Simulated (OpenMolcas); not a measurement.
# Single-point calculation of Si$_{2}$H$_{4}$OF$_{2}$ (part 1 of 2)

System: Si$_{2}$H$_{4}$OF$_{2}$.
Method: HF/ANO-RCC-MB, RHF, DKH2 (OpenMolcas 26.06).

The geometry comes from this level: PBE0-D4/def2-TZVP.

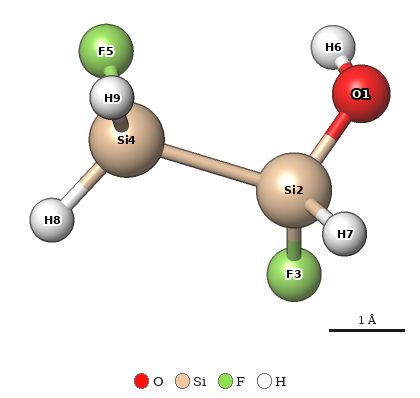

Figure 1. The structure as given in the input (ball-and-stick view, seen at a tilt; atoms are numbered from 1 in the order of the input). Bond lengths as drawn: F–Si 1.60 to 1.61 Å, H–O 0.96 Å, H–Si 1.48 to 1.49 Å, O–Si 1.63 Å and Si–Si 2.36 Å.

Input
```
&GATEWAY
  Coord=coord.xyz
  Basis=ANO-RCC-MB
  Group=NoSym

&SEWARD

&SCF
  PrOrbitals=0

&LOCALISATION
  Occupied
  Freeze
  Pipek-Mezey

&LOCALISATION
  FileOrb=$Project.LocOrb
  Virtual
  Pipek-Mezey
```

File coord.xyz
```
9

O      0.844300     1.766700    -0.485000
Si     0.969400     0.137800    -0.453100
F      0.986700    -0.459700    -1.938500
Si    -0.894000    -0.772400     0.668300
F     -2.133900     0.202600     0.333800
H     -0.014200     2.154900    -0.665100
H      2.284600    -0.163900     0.153800
H     -1.253000    -2.143900     0.226600
H     -0.701500    -0.768300     2.142300
```

Hardware: 1 thread of Intel Xeon (Granite Rapids), 64 GiB of memory available, shared host.

Launched with:
```bash
export MOLCAS_MEM=1860
pymolcas step1.inp > step1.log
```

Log
```
--- Start Module: gateway ---

                                              &GATEWAY

                       available to each process: 1.9 GB of memory, 1 thread

++    Symmetry information:
      ---------------------

                    Character Table for C1

                             E
                    a        1  x, y, xy, Rz, z, xz, Ry, yz, Rx, I
--

++    Basis set information:
      ----------------------

      Basis set label: O.ANO-RCC...2S1P.

      Electronic valence basis set:
      ------------------
      Associated Effective Charge   8.000000 au
      Associated Actual Charge      8.000000 au
      Nuclear Model: Point charge

      Shell  nPrim  nBasis  Cartesian Spherical Contaminant
         s      14       2        X
         p       9       1        X

      Basis set label: SI.ANO-RCC...3S2P.

      Electronic valence basis set:
      ------------------
      Associated Effective Charge  14.000000 au
      Associated Actual Charge     14.000000 au
      Nuclear Model: Point charge

      Shell  nPrim  nBasis  Cartesian Spherical Contaminant
         s      17       3        X
         p      12       2        X

      Basis set label: F.ANO-RCC...2S1P.

      Electronic valence basis set:
      ------------------
      Associated Effective Charge   9.000000 au
      Associated Actual Charge      9.000000 au
      Nuclear Model: Point charge

      Shell  nPrim  nBasis  Cartesian Spherical Contaminant
         s      14       2        X
         p       9       1        X

      Basis set label: SI.ANO-RCC...3S2P.

      Electronic valence basis set:
      ------------------
      Associated Effective Charge  14.000000 au
      Associated Actual Charge     14.000000 au
      Nuclear Model: Point charge

      Shell  nPrim  nBasis  Cartesian Spherical Contaminant
         s      17       3        X
         p      12       2        X

      Basis set label: F.ANO-RCC...2S1P.

      Electronic valence basis set:
      ------------------
      Associated Effective Charge   9.000000 au
      Associated Actual Charge      9.000000 au
      Nuclear Model: Point charge

      Shell  nPrim  nBasis  Cartesian Spherical Contaminant
         s      14       2        X
         p       9       1        X

      Basis set label: H.ANO-RCC...1S.

      Electronic valence basis set:
      ------------------
      Associated Effective Charge   1.000000 au
      Associated Actual Charge      1.000000 au
      Nuclear Model: Point charge

      Shell  nPrim  nBasis  Cartesian Spherical Contaminant
         s       8       1        X
--

++    Molecular structure info:
      -------------------------

                    ************************************************
                    **** Cartesian Coordinates / bohr, angstrom ****
                    ************************************************

     Center  Label                x              y              z                     x              y              z
        1      O1               1.595496       3.338579      -0.916517              0.844300       1.766700      -0.485000
        2      SI2              1.831901       0.260404      -0.856235              0.969400       0.137800      -0.453100
        3      F3               1.864593      -0.868707      -3.663234              0.986700      -0.459700      -1.938500
        4      SI4             -1.689415      -1.459624       1.262904             -0.894000      -0.772400       0.668300
        5      F5              -4.032487       0.382859       0.630791             -2.133900       0.202600       0.333800
        6      H6              -0.026834       4.072171      -1.256857             -0.014200       2.154900      -0.665100
        7      H7               4.317268      -0.309726       0.290640              2.284600      -0.163900       0.153800
        8      H8              -2.367827      -4.051384       0.428212             -1.253000      -2.143900       0.226600
        9      H9              -1.325643      -1.451877       4.048360             -0.701500      -0.768300       2.142300

                    ***************************************
                    *    InterNuclear Distances / bohr    *
                    ***************************************

               1 O1            2 SI2           3 F3            4 SI4           5 F5            6 H6
    1 O1       0.000000
    2 SI2      3.087828        0.000000
    3 F3       5.031712        3.025757        0.000000
    4 SI4      6.209934        4.455212        6.103031        0.000000
    5 F5       6.542525        6.051221        7.401392        3.047014        0.000000
    6 H6       1.812717        4.259690        5.812093        6.301915        5.763635        0.000000
    7 H7       4.709077        2.795966        4.686277        6.192561        8.385331        6.361367
    8 H8       8.492807        6.154594        6.691991        2.806095        4.740742        8.620432
    9 H9       7.492098        6.079230        8.365786        2.809120        4.730015        7.768355

               7 H7            8 H8            9 H9
    7 H7       0.000000
    8 H8       7.662208        0.000000
    9 H9       6.875130        4.577014        0.000000

                    *******************************************
                    *    InterNuclear Distances / angstrom    *
                    *******************************************

               1 O1            2 SI2           3 F3            4 SI4           5 F5            6 H6
    1 O1       0.000000
    2 SI2      1.634008        0.000000
    3 F3       2.662667        1.601162        0.000000
    4 SI4      3.286155        2.357597        3.229585        0.000000
    5 F5       3.462155        3.202168        3.916648        1.612410        0.000000
    6 H6       0.959248        2.254131        3.075627        3.334830        3.049984        0.000000
    7 H7       2.491936        1.479561        2.479871        3.276962        4.437326        3.366291
    8 H8       4.494200        3.256871        3.541249        1.484922        2.508693        4.561736
    9 H9       3.964647        3.216990        4.426983        1.486522        2.503016        4.110836

               7 H7            8 H8            9 H9
    7 H7       0.000000
    8 H8       4.054666        0.000000
    9 H9       3.638162        2.422052        0.000000

                    **************************************
                    *    Valence Bond Angles / degree    *
                    **************************************
                          Atom centers                 Phi
                      8 H8       4 SI4      9 H9       109.20
--

            Nuclear Potential Energy            307.69136269 au

--- Stop Module: gateway /rc=_RC_ALL_IS_WELL_ ---

--- Start Module: seward ---

                                              &SEWARD

                       available to each process: 1.9 GB of memory, 1 thread

               SEWARD will generate:
                  Multipole Moment integrals up to order  2
                  Kinetic Energy integrals
                  Nuclear Attraction integrals (point charge)
                  One-Electron Hamiltonian integrals
                  Velocity integrals
                  Relativistic Douglas-Kroll-Hess integrals:
                    - Parametrization         : EXP
                    - DKH order of Hamiltonian: 2
                    - DKH order of Properties : 0
                         - multipole moment operators
                         - electric potential operators
                         - contact operators
                  Orbital angular momentum around ( -0.0972   0.0778  -0.5032 )
                  Velocity quadrupole around ( -0.0972   0.0778  -0.5032 )
                  Atomic mean-field integrals
                  Two-Electron Repulsion integrals

                   Integrals are discarded if absolute value <: 1.00E-14
                   Integral cutoff threshold is set to       <: 1.00E-16

            Nuclear Potential Energy            307.69136269 au

      Basis set specifications :
      Symmetry species         a
      Basis functions           37

--- Stop Module: seward /rc=_RC_ALL_IS_WELL_ ---
--- Module seward spent 2 seconds ---

--- Start Module: scf ---

                                                &SCF

                       available to each process: 1.9 GB of memory, 1 thread

++    Input section:
      --------------

      Header of the integral files:

      Cartesian coordinates in angstrom:
      -----------------------------------------------------
      No.  Label        X            Y            Z
      -----------------------------------------------------
       1   O1         0.84430000   1.76670000  -0.48500000
       2   SI2        0.96940000   0.13780000  -0.45310000
       3   F3         0.98670000  -0.45970000  -1.93850000
       4   SI4       -0.89400000  -0.77240000   0.66830000
       5   F5        -2.13390000   0.20260000   0.33380000
       6   H6        -0.01420000   2.15490000  -0.66510000
       7   H7         2.28460000  -0.16390000   0.15380000
       8   H8        -1.25300000  -2.14390000   0.22660000
       9   H9        -0.70150000  -0.76830000   2.14230000
      -----------------------------------------------------
      Nuclear repulsion energy =  307.69136269
--

++    Orbital specifications:
      -----------------------

      Symmetry species               1
                                     a
      Frozen orbitals                0
      Occupied orbitals             29
      Secondary orbitals             8
      Deleted orbitals               0
      Total number of orbitals      37
      Number of basis functions     37
--

      Molecular charge                           0.000

++    Optimization specifications:
      ----------------------------

      SCF Algorithm: Conventional
      Minimized density differences are used
      Number of density matrices in core                 5
      Maximum number of NDDO SCF iterations            400
      Maximum number of HF SCF iterations              400
      Threshold for SCF energy change             1.00E-09
      Threshold for density matrix                1.00E-04
      Threshold for Fock matrix                   1.50E-04
      Threshold for linear dependence             1.00E-09
      Threshold at which DIIS is turned on        1.50E-01
      Maximum depth in the DIIS procedure                5
      Maximum depth in the BFGS Hessian update          30
      Threshold at which QNR/C2DIIS is turned on  7.50E-02
      Threshold for Norm(delta) (QNR/C2DIIS)      1.00E-03
      All orbitals punched on: SCFORB
--

      Input vectors read from INPORB
      Orbital file label: *Guess orbitals

++ Convergence information
                                   SCF        iterations: Energy and convergence statistics

Iter     Tot. SCF        One-elec.       Two-elec.     Energy      Max Dij or  Max Fij      DNorm      TNorm      AccCon     Time
         Energy          Energy          Energy        Change      Delta Norm                                                in Sec.
   1  -854.988465083 -1797.362031838   634.682204064   0.00E+00    1.77E-01*   8.39E-02*    1.06E+01   1.35E+02   None         0.
   2  -855.173450897 -1798.587886874   635.723073286  -1.85E-01*   3.31E-02*   2.38E-02*    1.79E+00   1.35E+02   EDIIS        0.
   3  -855.180997121 -1799.075980084   636.203620272  -7.55E-03*   1.20E-02*   6.32E-03*    3.03E-01   1.35E+02   c2DIIS       0.
   4  -855.181840857 -1799.052271698   636.179068149  -8.44E-04*   6.20E-03*   2.45E-03*    8.58E-02   1.35E+02   QNRc2DIIS    0.
   5  -855.181916285 -1799.081112737   636.207833761  -7.54E-05*   3.04E-03*   6.64E-04*    2.21E-02   1.35E+02   QNRc2DIIS    0.
   6  -855.181930569 -1799.078732100   636.205438840  -1.43E-05*   7.74E-04    1.52E-04*    4.56E-03   1.35E+02   QNRc2DIIS    0.
   7  -855.181931241 -1799.076918278   636.203624345  -6.73E-07*   1.08E-04    2.53E-05     8.62E-04   1.35E+02   QNRc2DIIS    0.
   8  -855.181931260 -1799.077133437   636.203839485  -1.88E-08*   3.99E-05    7.33E-06     1.63E-04   1.35E+02   QNRc2DIIS    0.
   9  -855.181931262 -1799.077126993   636.203833039  -1.83E-09*   7.92E-06    1.92E-06     3.66E-05   1.35E+02   QNRc2DIIS    0.
  10  -855.181931262 -1799.077126210   636.203832256  -8.28E-11    1.22E-06    2.98E-07     1.41E-04   1.35E+02   QNRc2DIIS    0.

       Convergence after  10 Iterations
--

 *****************************************************************************************************************************
 *                                             SCF/KS-DFT Program, Final results                                             *
 *                                                       Final Results                                                       *
 *****************************************************************************************************************************

::    Total SCF energy                               -855.1819312621
      One-electron energy                           -1799.0771262099
      Two-electron energy                             636.2038322563
      Nuclear repulsion energy                        307.6913626915
      Kinetic energy (interpolated)                   867.3636183845
      Virial theorem                                    0.9859555014
      Total spin, S(S+1)                                0.0000000000
      Total spin, S                                     0.0000000000
      Max non-diagonal density matrix element           0.0000009520
      Max non-diagonal Fock matrix element              0.0000001370

      No orbitals printed

++    Molecular charges:
      ------------------

      Mulliken charges per centre
      ---------------------------

                O1      SI2     F3      SI4     F5      H6      H7      H8      H9
      Total    8.8315 12.8260  9.5767 13.3899  9.5649  0.6419  1.0712  1.0458  1.0521

      N-E     -0.8315  1.1740 -0.5767  0.6101 -0.5649  0.3581 -0.0712 -0.0458 -0.0521

      Total electronic charge=   58.000000

      Total            charge=   -0.000000
--

++    Static properties:
      ------------------

      LoProp Charges per center
```

Time and hardware: the OpenMolcas run behind this (9 atoms in its input) needed 3.3 s of wall time on one thread of Intel Xeon 6975P-C (Granite Rapids). The machine was shared with other jobs.
